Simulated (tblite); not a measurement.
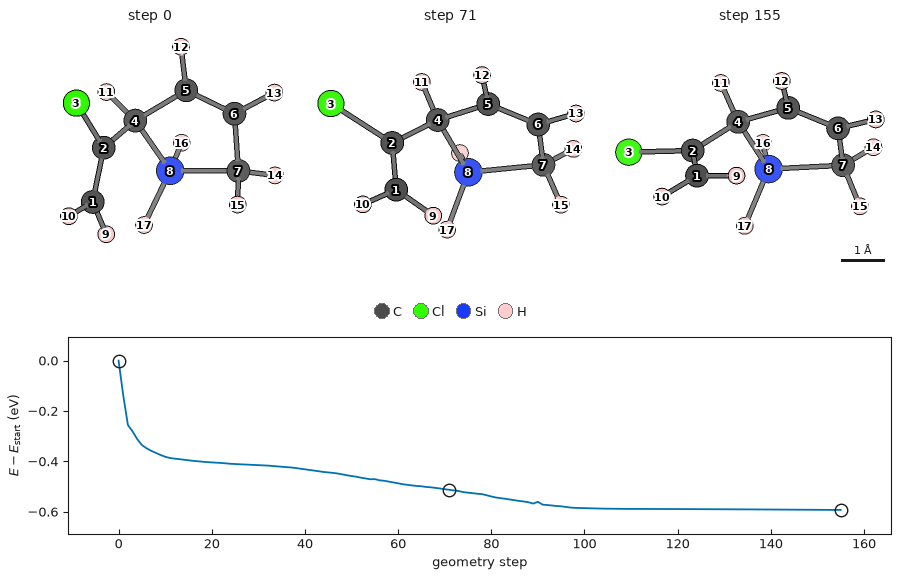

Frames of a relaxation of C$_{6}$H$_{9}$ClSi, marked on the history of the run. A ball-and-stick model, seen at a tilt.

Method: GFN2-xTB geometry optimisation, gas phase (tblite). 

Describe the path.

The energy falls by 0.593 eV in 155 geometry steps. Cl3 moves most after the best rigid fit: 2.93 Å. By element the largest moves are Cl 2.93 Å, H 2.52 Å, C 0.98 Å, Si 0.19 Å. Some distances before and after: C4–Si8 1.867 → 1.930 Å, C2–Cl3 1.795 → 1.742 Å, C5–H12 1.128 → 1.080 Å, C5–C6 1.278 → 1.321 Å. Bond angles that change, for instance: C7–Si8–H16 106.8° → 113.6°, C6–C7–Si8 98.6° → 104.8°, H14–C7–H15 111.7° → 106.0°. Among other motions, torsion angles change about C2–C4 by about 105°, C4–Si8 by about 30°, C7–Si8 by about 30°. From step 0 to 71: Cl3 moves most (1.76 Å), energy −0.513 eV. From step 71 to 155: Cl3 moves most (1.42 Å), energy −0.080 eV.

```tsv
step	E − E(0), eV
0	0.0000
1	-0.1379
2	-0.2552
3	-0.2809
4	-0.3114
5	-0.3349
6	-0.3478
7	-0.3579
8	-0.3660
9	-0.3743
10	-0.3815
18	-0.4013
25	-0.4105
33	-0.4181
41	-0.4339
48	-0.4514
56	-0.4750
63	-0.4946
71	-0.5125
79	-0.5344
86	-0.5568
94	-0.5769
102	-0.5867
109	-0.5884
117	-0.5889
124	-0.5893
132	-0.5901
140	-0.5910
147	-0.5919
155	-0.5926
```

Time and hardware: the GFN2-xTB geometry optimisation behind this (17 atoms in its input) took 1.2 s of wall time on one thread of Intel Xeon 6975P-C, with a peak memory of 0.18 GiB. The host was shared with other jobs, which can slow a run.
